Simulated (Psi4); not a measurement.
**SiClF$_{2}$: property calculation**

The run: property calculation of SiClF$_{2}$, multiplicity 2, SMILES F[Si](F)Cl. Method and program: PBE/STO-3G, UKS, dispersion D3(BJ)+ATM, ddCOSMO solvent dichloromethane (Psi4 1.11).

The geometry comes from this level: PBE0-D4/def2-TZVP.

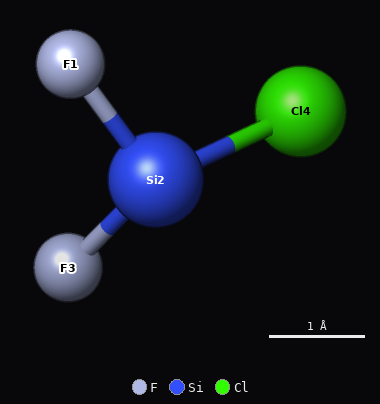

Figure 1. The input geometry (ball-and-stick view, seen at a tilt; atoms are numbered from 1 in the order of the input). Bond lengths as drawn: Cl–Si 2.04 Å and F–Si 1.58 Å.

Input (input.in)
```
memory 1600 MB

molecule m {
  0 2
  F
  Si 1 1.58477
  F 2 1.584644 1 106.956
  Cl 2 2.035544 3 108.93432 1 -117.58997
  symmetry c1
}

set {
  basis STO-3G
  reference uks
  ddx true
  ddx_model cosmo
  ddx_solvent dichloromethane
  ddx_radii_set bondi
}

e, wfn = energy('pbe-d3bjatm', return_wfn=True)
oeprop(wfn, 'MULLIKEN_CHARGES', 'DIPOLE', 'ESP_AT_NUCLEI')
print_variables()
```

Hardware: 1 thread of Intel Xeon (Granite Rapids), 192 GiB of memory available, shared host.

Launched with:
```bash
psi4 -i input.in -o input.out -n 1
```

What the program printed
```
Psi4 1.11 release

  PCM or DDX continuum solvation does not make use of molecular symmetry: further calculations in C1 point group.

   => Loading Basis Set <=

    Name: STO-3G
    Role: ORBITAL
    Keyword: BASIS

   => PBE-D3(BJ)ATM: Empirical Dispersion <=

        s6 =       1.000000
        s8 =       0.787500
        a1 =       0.428900
        a2 =       4.440700
        s9 =       1.000000

         ---------------------------------------------------------
                                   SCF
                              UKS Reference
                        1 Threads,   1525 MiB Core
         ---------------------------------------------------------

  ==> Geometry <==

    Molecular point group: c1
    Full point group: C1

    Geometry (in Angstrom), charge = 0, multiplicity = 2:

       Center              X                  Y                   Z               Mass
    ------------   -----------------  -----------------  -----------------  -----------------
         F           -0.591155668679    -0.023677231598    -1.602237660156    18.998403162730
         SI          -0.591155668679    -0.023677231598    -0.017467660156    27.976926534650
         F           -0.591155668679    -1.539435171175     0.444673525354    18.998403162730
         CL           1.115299564410     0.868174202385     0.642873867468    34.968852682000

  Running in c1 symmetry.

  Rotational constants: A =      0.24566  B =      0.11762  C =      0.08516 [cm^-1]
  Rotational constants: A =   7364.74969  B =   3526.11847  C =   2553.02865 [MHz]
  Nuclear repulsion =  217.599315207148237

  Charge       = 0
  Multiplicity = 2
  Electrons    = 49
  Nalpha       = 25
  Nbeta        = 24

  ==> Algorithm <==

  SCF Algorithm Type is DF.
  DIIS enabled.
  MOM disabled.
  Fractional occupation disabled.
  Guess Type is SAD.
  Energy threshold   = 1.00e-06
  Density threshold  = 1.00e-06
  Integral threshold = 1.00e-12

  ==> Primary Basis <==

  Basis Set: STO-3G
    Blend: STO-3G
    Number of shells: 16
    Number of basis functions: 28
    Number of Cartesian functions: 28
    Spherical Harmonics?: true
    Max angular momentum: 1

  ==> DFT Potential <==

   => LibXC <=

    Version 7.1.2

   => Composite Functional: PBE-D3BJATM <=

    PBE GGA Exchange-Correlation Functional

    Deriv               =              1
    GGA                 =           TRUE
    Meta                =          FALSE

    Exchange Hybrid     =          FALSE
    MP2 Hybrid          =          FALSE

   => Exchange Functionals <=

    1.0000     XC_GGA_X_PBE

   => Correlation Functionals <=

    1.0000     XC_GGA_C_PBE

   => LibXC Density Thresholds  <==

    XC_GGA_C_PBE:  1.00E-12
    XC_GGA_X_PBE:  1.00E-15

   => Molecular Quadrature <=

    Radial Scheme          =       TREUTLER
    Pruning Scheme         =           NONE
    Nuclear Scheme         =       TREUTLER

    Blocking Scheme        =         OCTREE
    BS radius alpha        =              1
    Pruning alpha          =              1
    Radial Points          =             75
    Spherical Points       =            302
    Total Points           =          83076
    Total Blocks           =            682
    Max Points             =            256
    Max Functions          =             26
    Weights Tolerance      =       1.00E-15

   => Loading Basis Set <=

    Name: (STO-3G AUX)
    Role: JKFIT
    Keyword: DF_BASIS_SCF

  +----------------------------------------------------------------+
  |                                                                |
  |                        888      888 Y8b    d8Y                 |
  |                        888      888  Y8b  d8Y                  |
  |                        888      888   Y8888Y                   |
  |                    .d88888  .d88888    Y88Y                    |
  |                   d88  888 d88  888    d88b                    |
  |                   888  888 888  888   d8888b                   |
  |                   Y88b 888 Y88b 888  d8Y  Y8b                  |
  |                     Y88888   Y88888 d8Y    Y8b                 |
  |                                                                |
  |                              |
  |                         Version: 0.7.0                         |
  |                                                                |
  +----------------------------------------------------------------+
    enable_fmm              = True
    eta                     = 0.1
    fmm_local_lmax          = 6
    fmm_multipole_lmax      = 9
    incore                  = False
    jacobi_n_diis           = 20
    lmax                    = 9
    logfile                 =
    maxiter                 = 100
    n_lebedev               = 302
    n_proc                  = 1
    shift                   = -1.0
    solvent_kappa           = 0.0
    solvent_epsilon         = 8.93
    solvent_epsilon_optical = None
    tol                     = 1e-08

    DDX numerical integration setup:

    dft_block_scheme     = ATOMIC
    dft_nuclear_scheme   = BECKE
    dft_pruning_scheme   = ROBUST
    dft_radial_points    = 35
    dft_radial_scheme    = BECKE
    dft_spherical_points = 110

    Cavity sphere setup (in Angstrom):

    Charge       X            Y            Z          Radius
    ------   ----------   ----------   ----------   ----------
      9.00    -0.591156    -0.023677    -1.602238     1.764000
     14.00    -0.591156    -0.023677    -0.017468     2.520000
      9.00    -0.591156    -1.539435     0.444674     1.764000
     17.00     1.115300     0.868174     0.642874     2.100000

    Cavity sphere setup (in Bohr):

    Charge       X            Y            Z          Radius
    ------   ----------   ----------   ----------   ----------
      9.00    -1.117122    -0.044743    -3.027790     3.333477
     14.00    -1.117122    -0.044743    -0.033009     4.762110
      9.00    -1.117122    -2.909111     0.840311     3.333477
     17.00     2.107611     1.640611     1.214856     3.968425

  ==> Integral Setup <==

  DFHelper Memory: AOs need 0.004 GiB; user supplied 1.068 GiB.
  SCF_SUBTYPE=INCORE selected. In-core MEM_DF algorithm will be used.
  Using in-core AOs.

  ==> MemDFJK: Density-Fitted J/K Matrices <==

    J tasked:                   Yes
    K tasked:                    No
    wK tasked:                   No
    Memory [MiB]:              1093
    Algorithm:                 Core
    Schwarz Cutoff:           1E-12
    Mask sparsity (%):       4.5918
    Fitting Condition:        1E-10

   => Auxiliary Basis Set <=

  Basis Set: (STO-3G AUX)
    Blend: DEF2-UNIVERSAL-JKFIT
    Number of shells: 126
    Number of basis functions: 410
    Number of Cartesian functions: 496
    Spherical Harmonics?: true
    Max angular momentum: 4

  Cached 100.0% of DFT collocation blocks in 0.050 [GiB].

  Minimum eigenvalue in the overlap matrix is 3.4946125369E-01.
  Reciprocal condition number of the overlap matrix is 2.0058581184E-01.
    Using symmetric orthogonalization.

  ==> Pre-Iterations <==

  SCF Guess: Superposition of Atomic Densities via on-the-fly atomic UHF (no occupation information).

   -------------------------
    Irrep   Nso     Nmo
   -------------------------
     A         28      28
   -------------------------
    Total      28      28
   -------------------------

  ==> Iterations <==

                           Total Energy        Delta E     RMS |[F,P]|

   @DF-UKS iter SAD:  -936.85925404059469   -9.36859e+02   0.00000e+00
   @DF-UKS iter   1:  -937.54269450494860   -6.83440e-01   9.06100e-03 ADIIS/DIIS
   @DF-UKS iter   2:  -937.49613609231051    4.65584e-02   1.32942e-02 ADIIS/DIIS
   @DF-UKS iter   3:  -937.60017740323372   -1.04041e-01   2.02932e-03 ADIIS/DIIS
   @DF-UKS iter   4:  -937.60374143162016   -3.56403e-03   3.35635e-04 ADIIS/DIIS
   @DF-UKS iter   5:  -937.60384586491682   -1.04433e-04   2.88113e-05 DIIS
   @DF-UKS iter   6:  -937.60384644057467   -5.75658e-07   1.44997e-06 DIIS
   @DF-UKS iter   7:  -937.60384644078863   -2.13959e-10   1.59538e-06 DIIS
   @DF-UKS iter   8:  -937.60384644241628   -1.62765e-09   3.11449e-07 DIIS
  Energy and wave function converged.

  ==> Post-Iterations <==

   Electrons on quadrature grid:
      Nalpha   =   24.9999647727 ; deviation = -3.523e-05
      Nbeta    =   23.9999650639 ; deviation = -3.494e-05
      Ntotal   =   48.9999298366 ; deviation = -7.016e-05

   @Spin Contamination Metric:   6.097417661E-04
   @S^2 Expected:                7.500000000E-01
   @S^2 Observed:                7.506097418E-01
   @S   Expected:                5.000000000E-01
   @S   Observed:                5.000000000E-01

    Orbital Energies [Eh]
    ---------------------

    Alpha Occupied:

       1A    -99.515222     2A    -64.699613     3A    -23.941521
       4A    -23.941283     5A     -8.891655     6A     -6.742227
       7A     -6.728291     8A     -6.727826     9A     -4.908924
      10A     -3.272239    11A     -3.271028    12A     -3.265826
      13A     -1.011680    14A     -0.987232    15A     -0.673965
      16A     -0.383520    17A     -0.295544    18A     -0.286556
      19A     -0.256036    20A     -0.197461    21A     -0.190450
      22A     -0.182536    23A     -0.174557    24A     -0.166013
      25A     -0.066263

    Alpha Virtual:

      26A      0.185078    27A      0.259736    28A      0.260972

    Beta Occupied:

       1A    -99.514566     2A    -64.696593     3A    -23.938581
       4A    -23.938344     5A     -8.890807     6A     -6.740450
       7A     -6.727420     8A     -6.727369     9A     -4.904967
      10A     -3.268934    11A     -3.267811    12A     -3.258440
      13A     -1.002019    14A     -0.977033    15A     -0.668822
      16A     -0.370670    17A     -0.285782    18A     -0.273367
      19A     -0.235945    20A     -0.193002    21A     -0.183462
      22A     -0.177427    23A     -0.164136    24A     -0.161503

    Beta Virtual:

      25A     -0.021659    26A      0.196793    27A      0.278456
      28A      0.284121

    Final Occupation by Irrep:
              A
    DOCC [    24 ]
    SOCC [     1 ]
    NA   [    25 ]
    NB   [    24 ]

  @DF-UKS Final Energy:  -937.60384644241628

   => Energetics <=

    Nuclear Repulsion Energy =            217.5993152071482371
    One-Electron Energy =               -1739.2892950322409433
    Two-Electron Energy =                 653.9491077031748318
    DFT Exchange-Correlation Energy =     -69.8558922283906867
    Empirical Dispersion Energy =          -0.0028137901397523
    VV10 Nonlocal Energy =                  0.0000000000000000
    DD Solvation Energy =                 -0.0042683019680720
    Total Energy =                       -937.6038464424162839

  UHF NO Occupations:
  HONO-2 :   23  A 1.9999277
  HONO-1 :   24  A 1.9998136
  HONO-0 :   25  A 1.0000000
  LUNO+0 :   26  A 0.0001864
  LUNO+1 :   27  A 0.0000723
  LUNO+2 :   28  A 0.0000462

Computation Completed

Properties will be evaluated at   0.000000,   0.000000,   0.000000 [a0]

Properties computed using the SCF density matrix

 Multipole Moments:

 ------------------------------------------------------------------------------------
     Multipole            Electronic (a.u.)      Nuclear  (a.u.)        Total (a.u.)
 ------------------------------------------------------------------------------------

 L = 1.  Multiply by 2.5417464519 to convert [e a0] to [Debye]
 Dipole X            :         -1.0131080            0.0814684           -0.9316397
 Dipole Y            :         -1.1282467            0.6792972           -0.4489495
 Dipole Z            :         -0.8353782            0.5031042           -0.3322740
 Magnitude           :                                                    1.0862385

 ------------------------------------------------------------------------------------

	total time  =          3 seconds =       0.05 minutes

Properties will be evaluated at   0.000000,   0.000000,   0.000000 [a0]
OEProp: No title given, name of density matrix used for the following properties is 'SCF alpha density'

 Electrostatic potentials at the nuclear coordinates:
 ---------------------------------------------
   Center     Electrostatic Potential (a.u.)
 ---------------------------------------------
    1  F           -26.139203925073
    2 SI           -48.427482861898
    3  F           -26.139171376436
    4 CL           -63.399889674241
 ---------------------------------------------

 Multipole Moments:

 ------------------------------------------------------------------------------------
     Multipole            Electronic (a.u.)      Nuclear  (a.u.)        Total (a.u.)
 ------------------------------------------------------------------------------------

 L = 1.  Multiply by 2.5417464519 to convert [e a0] to [Debye]
 Dipole X            :         -1.0131080            0.0814684           -0.9316397
 Dipole Y            :         -1.1282467            0.6792972           -0.4489495
 Dipole Z            :         -0.8353782            0.5031042           -0.3322740
 Magnitude           :                                                    1.0862385

 ------------------------------------------------------------------------------------
  Mulliken Charges: (a.u.)
   Center  Symbol    Alpha    Beta     Spin     Total
       1     F     4.66258  4.50650  0.15607 -0.16908
       2    SI     6.92702  6.35526  0.57177  0.71772
       3     F     4.66257  4.50653  0.15604 -0.16910
       4    CL     8.74783  8.63171  0.11612 -0.37954

   Total alpha = 25.00000, Total beta = 24.00000, Total charge =  0.00000

  Variable Map:
  ----------------------------------------------------------------------------
  "CURRENT ENERGY"                             =>    -937.603846442416
  "CURRENT REFERENCE ENERGY"                   =>    -937.603846442416
  "DD SOLVATION ENERGY"                        =>      -0.004268301968
  "DFT FUNCTIONAL TOTAL ENERGY"                =>    -937.596764350308
  "DFT TOTAL ENERGY"                           =>    -937.599578140448
  "DFT VV10 ENERGY"                            =>       0.000000000000
  "DFT XC ENERGY"                              =>     -69.855892228391
  "DISPERSION CORRECTION ENERGY"               =>      -0.002813790140
  "ESP AT CENTER 1"                            =>     -26.139203925073
  "ESP AT CENTER 2"                            =>     -48.427482861898
  "ESP AT CENTER 3"                            =>     -26.139171376436
  "ESP AT CENTER 4"                            =>     -63.399889674241
  "GRID ELECTRONS ALPHA"                       =>      24.999964772660
  "GRID ELECTRONS BETA"                        =>      23.999965063949
  "GRID ELECTRONS TOTAL"                       =>      48.999929836609
  "NUCLEAR REPULSION ENERGY"                   =>     217.599315207148
  "ONE-ELECTRON ENERGY"                        =>   -1739.289295032241
  "PBE-D3(BJ)ATM DISPERSION CORRECTION ENERGY" =>      -0.002813790140
  "PCM POLARIZATION ENERGY"                    =>       0.000000000000
  "PE ENERGY"                                  =>       0.000000000000
  "SCF ITERATION ENERGY"                       =>    -937.603846442416
  "SCF ITERATIONS"                             =>       8.000000000000
  "SCF TOTAL ENERGY"                           =>    -937.603846442416
  "TWO-ELECTRON ENERGY"                        =>     653.949107703175
  "XC GRID RADIAL POINTS"                      =>      75.000000000000
  "XC GRID SPHERICAL POINTS"                   =>     302.000000000000
  "XC GRID TOTAL POINTS"                       =>   83076.000000000000

  Array Variable Map:
  ----------------------------------------------------------------------------
  "CURRENT DIPOLE"                             =>      -0.931639669484 ... -0.332273955505 1 by 3
  "DIPOLE"                                     =>      -0.931639669484 ... -0.332273955505 1 by 3
  "SCF DIPOLE"                                 =>      -0.931639669484 ... -0.332273955505 1 by 3
  "SCF TOTAL ENERGIES"                         =>    -936.859254040595 ... -937.603846442416 1 by 9

    Psi4 run time: 0:00:03.43
```

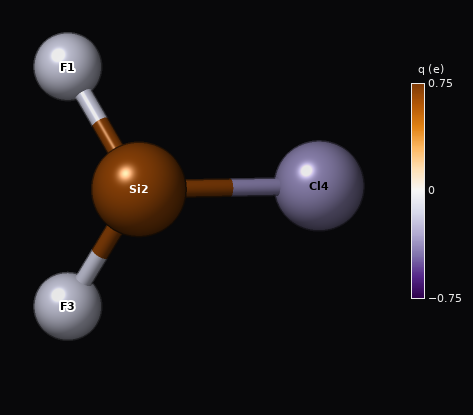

Figure 2. Mulliken charges, as the colour of each atom (ball-and-stick view, seen on its broad side; atoms are numbered from 1 in the order of the input). By element: F −0.17, Si +0.72 and Cl −0.38 e.

Results in brief

```json
{"quantity": "outcome", "value": "converged"}
{"quantity": "total energy", "value": "−937.603846 hartree"}
{"quantity": "dispersion energy", "value": "−0.002814 hartree"}
{"quantity": "solvation energy", "value": "−0.004268 hartree"}
{"quantity": "basis functions", "value": "28"}
{"quantity": "⟨S²⟩", "value": "0.751"}
{"quantity": "dipole moment", "value": "2.76 D"}
{"quantity": "wall time", "value": "4.2 s"}
{"quantity": "peak memory", "value": "0.27 GiB"}
```
